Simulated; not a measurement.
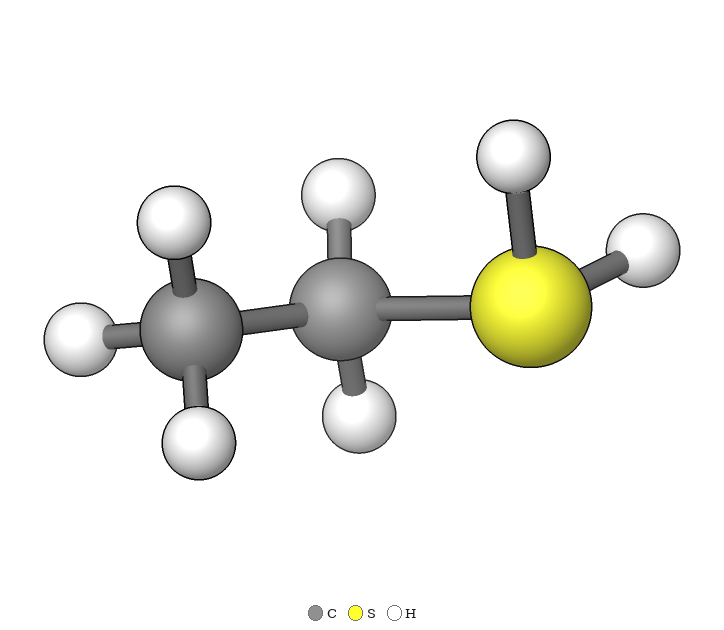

Source: calculation with the program.

The picture shows a molecular structure as a ball-and-stick model. Every bond is drawn as one stick, whatever its order.

The species has charge +1 and is a spin singlet.

Identify the structure.

The species is C₂H₇S⁺. This geometry has C1 symmetry. Coordination: 2 C tetrahedral; 1 S trigonal pyramidal.

Run time: the PBE0-D4/def2-TZVP run behind this (10 atoms in its input) took 43 s of wall time on 2 threads of Intel Xeon Platinum 8259CL. The host was shared with other jobs. The program was a development build.
